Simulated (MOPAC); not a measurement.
# Run report: C2HF3O, excited-state calculation (part 1 of 4)

- system: C2HF3O, SMILES OC(F)=C(F)F
- method: PM6-D3, closed shell, dispersion D3 (MOPAC 23.2.5)

The geometry comes from this level: GFN2-xTB.

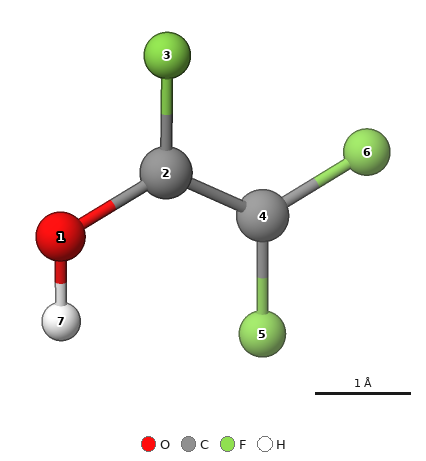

The input geometry (ball-and-stick view, seen at a tilt; atoms are numbered from 1 in the order of the input). Bond lengths as drawn: C–C 1.33 Å, C–F 1.33 to 1.34 Å, C–O 1.34 Å and H–O 0.97 Å.

### The input (c2hf3o.mop)
```
PM6-D3 1SCF CISD MECI ROOT=3 C.I.=(8,5) SINGLET AUX(PRECISION=6) THREADS=1
PM6-D3 excited
OC(F)=C(F)F
O     0.000000  0    0.000000  0    0.000000  0   0   0   0
C     1.339161  1    0.000000  0    0.000000  0   1   0   0
F     1.328518  1  112.594940  1    0.000000  0   2   1   0
C     1.331001  1  120.765390  1 -179.946240  1   2   3   1
F     1.341916  1  121.312700  1 -179.944350  1   4   2   3
F     1.325086  1  126.491770  1   -0.148150  1   4   2   3
H     0.966035  1  111.442930  1  179.746730  1   1   2   3
```

Machine: 1 thread of Arm Neoverse N1, 16 GiB of memory available, shared host.

Launch command:
```bash
mopac c2hf3o.mop
```

### Output
```
MOPAC v23.2.5
PM6-D3 CALCULATION RESULTS

 *  PM6-D3     - CORRECT DISPERSION USING D3 METHOD
 *  CISD       - C.I. USES 1 AND 2 ELECTRON EXCITATIONS
 *  SINGLET    - SPIN STATE DEFINED AS A SINGLET
 *  C.I.=(N,M) - 5 DOUBLY FILLED LEVELS USED IN A C.I. INVOLVING 8 M.O.'S
 *  ROOT       - IN A C.I. CALCULATION, ROOT "3" TO BE OPTIMIZED.
 *  1SCF       - DO 1 SCF AND THEN STOP
 *  THREADS=1  - MULTI-THREADING NOT USED
 *  AUX        - OUTPUT AUXILIARY INFORMATION
 *  MECI       - M.E.C.I. WORKING TO BE PRINTED
PM6-D3 1SCF CISD MECI ROOT=3 C.I.=(8,5) SINGLET AUX(PRECISION=6) THREADS=1
 PM6-D3 excited
 OC(F)=C(F)F
  ATOM    CHEMICAL      BOND LENGTH      BOND ANGLE     TWIST ANGLE
 NUMBER    SYMBOL       (ANGSTROMS)      (DEGREES)       (DEGREES)
   (I)                     NA:I           NB:NA:I       NC:NB:NA:I       NA    NB    NC
     1       O          0.00000000       0.0000000       0.0000000        0     0     0
     2       C          1.33916100  *    0.0000000       0.0000000        1     0     0
     3       F          1.32851800  *  112.5949400  *    0.0000000        2     1     0
     4       C          1.33100100  *  120.7653900  * -179.9462400  *     2     3     1
     5       F          1.34191600  *  121.3127000  * -179.9443500  *     4     2     3
     6       F          1.32508600  *  126.4917700  *   -0.1481500  *     4     2     3
     7       H          0.96603500  *  111.4429300  *  179.7467300  *     1     2     3

          CARTESIAN COORDINATES

    NO.       ATOM           X           Y           Z

     1         O          0.0000      0.0000      0.0000
     2         C          1.3392      0.0000      0.0000
     3         F          1.8496      1.2265      0.0000
     4         C          2.1335     -1.0680      0.0011
     5         F          1.6298     -2.3118     -0.0000
     6         F          3.4586     -1.0646     -0.0005
     7         H         -0.3532     -0.8992     -0.0040

           Empirical Formula: C2 H O F3  =     7 atoms

      MOLECULAR POINT GROUP   :   Cs

 SINGLET STATE CALCULATION

      RHF CALCULATION, NO. OF DOUBLY OCCUPIED LEVELS = 18

 -------------------------------------------------------------------------------
 PM6-D3 1SCF CISD MECI ROOT=3 C.I.=(8,5) SINGLET AUX(PRECISION=6) THREADS=1
 PM6-D3 excited
 OC(F)=C(F)F

     1SCF WAS SPECIFIED, SO BFGS WAS NOT USED
     SCF FIELD WAS ACHIEVED

                              PM6-D3 CALCULATION

          FINAL HEAT OF FORMATION =        -65.81876 KCAL/MOL =    -275.38570 KJ/MOL

          COSMO AREA              =        103.77 SQUARE ANGSTROMS
          COSMO VOLUME            =         87.28 CUBIC ANGSTROMS

          IONIZATION POTENTIAL    =         10.218516 EV          STATE:   2 SINGLET A'
          HOMO LUMO ENERGIES (EV) =        -10.219 -0.155
          NO. OF FILLED LEVELS    =         18
          MOLECULAR WEIGHT        =         98.0245         POINT GROUP:  Cs

          MOLECULAR DIMENSIONS (Angstroms)

            Atom       Atom       Distance
            H     7    F     6     3.81530
            F     5    F     3     3.54454
            F     6    O     1     0.00370

          SCF CALCULATIONS        =          1

          WALL-CLOCK TIME         =      0.188 SECONDS
          COMPUTATION TIME        =      0.182 SECONDS

  ATOM    CHEMICAL      BOND LENGTH      BOND ANGLE     TWIST ANGLE
 NUMBER    SYMBOL       (ANGSTROMS)      (DEGREES)       (DEGREES)
   (I)                     NA:I           NB:NA:I       NC:NB:NA:I       NA    NB    NC
     1       O          0.00000000       0.0000000       0.0000000        0     0     0
     2       C          1.33916100  *    0.0000000       0.0000000        1     0     0
     3       F          1.32851800  *  112.5949400  *    0.0000000        2     1     0
     4       C          1.33100100  *  120.7653900  * -179.9462400  *     2     3     1
     5       F          1.34191600  *  121.3127000  * -179.9443500  *     4     2     3
     6       F          1.32508600  *  126.4917700  *   -0.1481500  *     4     2     3
     7       H          0.96603500  *  111.4429300  *  179.7467300  *     1     2     3

                             CARTESIAN COORDINATES

   1    O        0.000000000     0.000000000     0.000000000
   2    C        1.339161000     0.000000000     0.000000000
   3    F        1.849595935     1.226546474     0.000000000
   4    C        2.133476085    -1.068000963     0.001073110
   5    F        1.629752764    -2.311785572    -0.000028388
   6    F        3.458556702    -1.064583378    -0.000534776
   7    H       -0.353157563    -0.899159362    -0.003974666

           Empirical Formula: C2 H O F3  =     7 atoms

      MOLECULAR POINT GROUP   :   Cs

                  EIGENVALUES
 -43.40990 -43.02658 -42.85101 -32.66498 -27.51385 -23.00386 -20.18129 -19.37576
 -18.68430 -17.77148 -17.57246 -17.02465 -16.99897 -16.68352 -16.05340 -14.63979
 -14.43228 -10.21852  -0.15513   0.82080   1.36265   2.08180   3.20394   3.30685
   4.41957

              NET ATOMIC CHARGES AND DIPOLE CONTRIBUTIONS

  ATOM NO.   TYPE          CHARGE      No. of ELECS.   s-Pop       p-Pop
    1          O          -0.245975        6.2460     1.78559     4.46038
    2          C           0.227658        3.7723     1.08376     2.68858
    3          F          -0.028936        7.0289     1.97093     5.05800
    4          C          -0.187762        4.1878     1.11695     3.07082
    5          F          -0.077899        7.0779     1.97129     5.10661
    6          F          -0.028532        7.0285     1.97009     5.05844
    7          H           0.341446        0.6586     0.65855
 DIPOLE           X         Y         Z       TOTAL
 POINT-CHG.    -2.380     0.329    -0.007     2.402
 HYBRID        -0.136    -0.323    -0.006     0.351
 SUM           -2.516     0.006    -0.013     2.516

          ATOMIC ORBITAL ELECTRON POPULATIONS

     Atom    s        px        py        pz
    1  O   1.78559   1.27842   1.46478   1.71718
    2  C   1.08376   0.78192   0.85185   1.05480
    3  F   1.97093   1.84151   1.28204   1.93445
    4  C   1.11695   0.84278   0.84589   1.38214
    5  F   1.97129   1.85990   1.29024   1.95647
    6  F   1.97009   1.13593   1.97280   1.94970
    7  H   0.65855

          MULTI-ELECTRON CONFIGURATION INTERACTION CALCULATION

          COMPONENT OF SPIN  =  0.0

           NO OF CONFIGURATIONS CONSIDERED = 316

 CONFIGURATIONS CONSIDERED IN C.I.
 M.O. NUMBER :        14  15  16  17  18  19  20  21
          ENERGY

              1        1   1   1   1   1   0   0   0
          0.0000       1   1   1   1   1   0   0   0

              2        1   1   1   1   1   0   0   0
          3.2489       1   1   1   1   0   1   0   0

              3        1   1   1   1   1   0   0   0
          3.7526       1   1   1   1   0   0   1   0

              4        1   1   1   1   1   0   0   0
          4.3839       1   1   1   1   0   0   0   1

              5        1   1   1   1   1   0   0   0
          7.3136       1   1   1   0   1   1   0   0

              6        1   1   1   1   1   0   0   0
          7.8853       1   1   1   0   1   0   1   0

              7        1   1   1   1   1   0   0   0
          9.2278       1   1   1   0   1   0   0   1

              8        1   1   1   1   1   0   0   0
         11.2913       1   1   1   0   0   1   1   0

              9        1   1   1   1   1   0   0   0
         12.6070       1   1   1   0   0   1   0   1

             10        1   1   1   1   1   0   0   0
         12.1415       1   1   1   0   0   0   1   1

             11        1   1   1   1   1   0   0   0
          7.7866       1   1   0   1   1   1   0   0

             12        1   1   1   1   1   0   0   0
          7.6706       1   1   0   1   1   0   1   0

             13        1   1   1   1   1   0   0   0
          9.4293       1   1   0   1   1   0   0   1

             14        1   1   1   1   1   0   0   0
         10.5952       1   1   0   1   0   1   1   0

             15        1   1   1   1   1   0   0   0
         12.3270       1   1   0   1   0   1   0   1

             16        1   1   1   1   1   0   0   0
         11.1738       1   1   0   1   0   0   1   1

             17        1   1   1   1   1   0   0   0
         15.6041       1   1   0   0   1   1   1   0

             18        1   1   1   1   1   0   0   0
         18.0471       1   1   0   0   1   1   0   1

             19        1   1   1   1   1   0   0   0
         16.9619       1   1   0   0   1   0   1   1

             20        1   1   1   1   1   0   0   0
          9.2855       1   0   1   1   1   1   0   0

             21        1   1   1   1   1   0   0   0
         11.0837       1   0   1   1   1   0   1   0

             22        1   1   1   1   1   0   0   0
         10.7288       1   0   1   1   1   0   0   1

             23        1   1   1   1   1   0   0   0
         14.7523       1   0   1   1   0   1   1   0

             24        1   1   1   1   1   0   0   0
         14.3706       1   0   1   1   0   1   0   1

             25        1   1   1   1   1   0   0   0
         15.1315       1   0   1   1   0   0   1   1

             26        1   1   1   1   1   0   0   0
         17.9423       1   0   1   0   1   1   1   0

             27        1   1   1   1   1   0   0   0
         18.2717       1   0   1   0   1   1   0   1

             28        1   1   1   1   1   0   0   0
         19.1007       1   0   1   0   1   0   1   1

             29        1   1   1   1   1   0   0   0
         17.1909       1   0   0   1   1   1   1   0

             30        1   1   1   1   1   0   0   0
         17.9365       1   0   0   1   1   1   0   1

             31        1   1   1   1   1   0   0   0
         18.0778       1   0   0   1   1   0   1   1

             32        1   1   1   1   1   0   0   0
          9.9911       0   1   1   1   1   1   0   0

             33        1   1   1   1   1   0   0   0
         11.1153       0   1   1   1   1   0   1   0

             34        1   1   1   1   1   0   0   0
         10.9362       0   1   1   1   1   0   0   1

             35        1   1   1   1   1   0   0   0
         14.7927       0   1   1   1   0   1   1   0

             36        1   1   1   1   1   0   0   0
         14.5867       0   1   1   1   0   1   0   1

             37        1   1   1   1   1   0   0   0
         14.6736       0   1   1   1   0   0   1   1

             38        1   1   1   1   1   0   0   0
         17.4810       0   1   1   0   1   1   1   0

             39        1   1   1   1   1   0   0   0
         17.9862       0   1   1   0   1   1   0   1

             40        1   1   1   1   1   0   0   0
         18.1411       0   1   1   0   1   0   1   1

             41        1   1   1   1   1   0   0   0
         18.2742       0   1   0   1   1   1   1   0

             42        1   1   1   1   1   0   0   0
         19.1955       0   1   0   1   1   1   0   1

             43        1   1   1   1   1   0   0   0
         18.6628       0   1   0   1   1   0   1   1

             44        1   1   1   1   1   0   0   0
         22.6273       0   0   1   1   1   1   1   0

             45        1   1   1   1   1   0   0   0
         21.4351       0   0   1   1   1   1   0   1

             46        1   1   1   1   1   0   0   0
         22.8165       0   0   1   1   1   0   1   1

             47        1   1   1   1   0   1   0   0
          3.2489       1   1   1   1   1   0   0   0

             48        1   1   1   1   0   1   0   0
          6.8871       1   1   1   1   0   1   0   0

             49        1   1   1   1   0   1   0   0
          7.1341       1   1   1   1   0   0   1   0

             50        1   1   1   1   0   1   0   0
          7.7469       1   1   1   1   0   0   0   1

             51        1   1   1   1   0   1   0   0
         11.1722       1   1   1   0   1   1   0   0

             52        1   1   1   1   0   1   0   0
         11.4872       1   1   1   0   1   0   1   0

             53        1   1   1   1   0   1   0   0
         12.8111       1   1   1   0   1   0   0   1

             54        1   1   1   1   0   1   0   0
         11.8985       1   1   0   1   1   1   0   0

             55        1   1   1   1   0   1   0   0
         11.5258       1   1   0   1   1   0   1   0

             56        1   1   1   1   0   1   0   0
         13.2659       1   1   0   1   1   0   0   1

             57        1   1   1   1   0   1   0   0
         13.1870       1   0   1   1   1   1   0   0

             58        1   1   1   1   0   1   0   0
         14.7284       1   0   1   1   1   0   1   0

             59        1   1   1   1   0   1   0   0
         14.3549       1   0   1   1   1   0   0   1

             60        1   1   1   1   0   1   0   0
         14.0034       0   1   1   1   1   1   0   0

             61        1   1   1   1   0   1   0   0
         14.8708       0   1   1   1   1   0   1   0

             62        1   1   1   1   0   1   0   0
         14.6730       0   1   1   1   1   0   0   1

             63        1   1   1   1   0   0   1   0
          3.7526       1   1   1   1   1   0   0   0

             64        1   1   1   1   0   0   1   0
          7.1341       1   1   1   1   0   1   0   0

             65        1   1   1   1   0   0   1   0
          9.3415       1   1   1   1   0   0   1   0

             66        1   1   1   1   0   0   1   0
          8.6270       1   1   1   1   0   0   0   1

             67        1   1   1   1   0   0   1   0
         10.3079       1   1   1   0   1   1   0   0

             68        1   1   1   1   0   0   1   0
         12.5833       1   1   1   0   1   0   1   0

             69        1   1   1   1   0   0   1   0
         12.5800       1   1   1   0   1   0   0   1

             70        1   1   1   1   0   0   1   0
         10.5257       1   1   0   1   1   1   0   0

             71        1   1   1   1   0   0   1   0
         12.1135       1   1   0   1   1   0   1   0

             72        1   1   1   1   0   0   1   0
         12.5263       1   1   0   1   1   0   0   1

             73        1   1   1   1   0   0   1   0
         13.6764       1   0   1   1   1   1   0   0

             74        1   1   1   1   0   0   1   0
         17.1783       1   0   1   1   1   0   1   0

             75        1   1   1   1   0   0   1   0
         15.4776       1   0   1   1   1   0   0   1

             76        1   1   1   1   0   0   1   0
         13.7462       0   1   1   1   1   1   0   0

             77        1   1   1   1   0   0   1   0
         16.5741       0   1   1   1   1   0   1   0

             78        1   1   1   1   0   0   1   0
         15.0491       0   1   1   1   1   0   0   1

             79        1   1   1   1   0   0   0   1
          4.3839       1   1   1   1   1   0   0   0

             80        1   1   1   1   0   0   0   1
          7.7469       1   1   1   1   0   1   0   0

             81        1   1   1   1   0   0   0   1
          8.6270       1   1   1   1   0   0   1   0

             82        1   1   1   1   0   0   0   1
          9.7337       1   1   1   1   0   0   0   1

             83        1   1   1   1   0   0   0   1
         11.5318       1   1   1   0   1   1   0   0

             84        1   1   1   1   0   0   0   1
         12.4800       1   1   1   0   1   0   1   0

             85        1   1   1   1   0   0   0   1
         14.2978       1   1   1   0   1   0   0   1

             86        1   1   1   1   0   0   0   1
         12.4781       1   1   0   1   1   1   0   0

             87        1   1   1   1   0   0   0   1
         12.7386       1   1   0   1   1   0   1   0

             88        1   1   1   1   0   0   0   1
         14.9726       1   1   0   1   1   0   0   1

             89        1   1   1   1   0   0   0   1
         13.2354       1   0   1   1   1   1   0   0

             90        1   1   1   1   0   0   0   1
         15.4101       1   0   1   1   1   0   1   0

             91        1   1   1   1   0   0   0   1
         15.5305       1   0   1   1   1   0   0   1

             92        1   1   1   1   0   0   0   1
         13.6831       0   1   1   1   1   1   0   0

             93        1   1   1   1   0   0   0   1
         15.1838       0   1   1   1   1   0   1   0

             94        1   1   1   1   0   0   0   1
         15.4799       0   1   1   1   1   0   0   1

             95        1   1   1   0   1   1   0   0
          7.3136       1   1   1   1   1   0   0   0

             96        1   1   1   0   1   1   0   0
         11.1722       1   1   1   1   0   1   0   0

             97        1   1   1   0   1   1   0   0
         10.3079       1   1   1   1   0   0   1   0

             98        1   1   1   0   1   1   0   0
         11.5318       1   1   1   1   0   0   0   1

             99        1   1   1   0   1   1   0   0
         17.6149       1   1   1   0   1   1   0   0

            100        1   1   1   0   1   1   0   0
         16.8186       1   1   1   0   1   0   1   0

            101        1   1   1   0   1   1   0   0
         18.7537       1   1   1   0   1   0   0   1

            102        1   1   1   0   1   1   0   0
         17.3278       1   1   0   1   1   1   0   0

            103        1   1   1   0   1   1   0   0
         15.8437       1   1   0   1   1   0   1   0

            104        1   1   1   0   1   1   0   0
         18.1950       1   1   0   1   1   0   0   1

            105        1   1   1   0   1   1   0   0
         17.7777       1   0   1   1   1   1   0   0

            106        1   1   1   0   1   1   0   0
         18.2078       1   0   1   1   1   0   1   0

            107        1   1   1   0   1   1   0   0
         18.4455       1   0   1   1   1   0   0   1

            108        1   1   1   0   1   1   0   0
         19.5092       0   1   1   1   1   1   0   0

            109        1   1   1   0   1   1   0   0
         19.2653       0   1   1   1   1   0   1   0

            110        1   1   1   0   1   1   0   0
         19.6787       0   1   1   1   1   0   0   1

            111        1   1   1   0   1   0   1   0
          7.8853       1   1   1   1   1   0   0   0

            112        1   1   1   0   1   0   1   0
         11.4872       1   1   1   1   0   1   0   0

            113        1   1   1   0   1   0   1   0
         12.5833       1   1   1   1   0   0   1   0

            114        1   1   1   0   1   0   1   0
         12.4800       1   1   1   1   0   0   0   1

            115        1   1   1   0   1   0   1   0
         16.8186       1   1   1   0   1   1   0   0

            116        1   1   1   0   1   0   1   0
         17.9828       1   1   1   0   1   0   1   0

            117        1   1   1   0   1   0   1   0
         18.5906       1   1   1   0   1   0   0   1

            118        1   1   1   0   1   0   1   0
         16.0230       1   1   0   1   1   1   0   0

            119        1   1   1   0   1   0   1   0
         16.4995       1   1   0   1   1   0   1   0

            120        1   1   1   0   1   0   1   0
         17.5234       1   1   0   1   1   0   0   1

            121        1   1   1   0   1   0   1   0
         18.3351       1   0   1   1   1   1   0   0
```
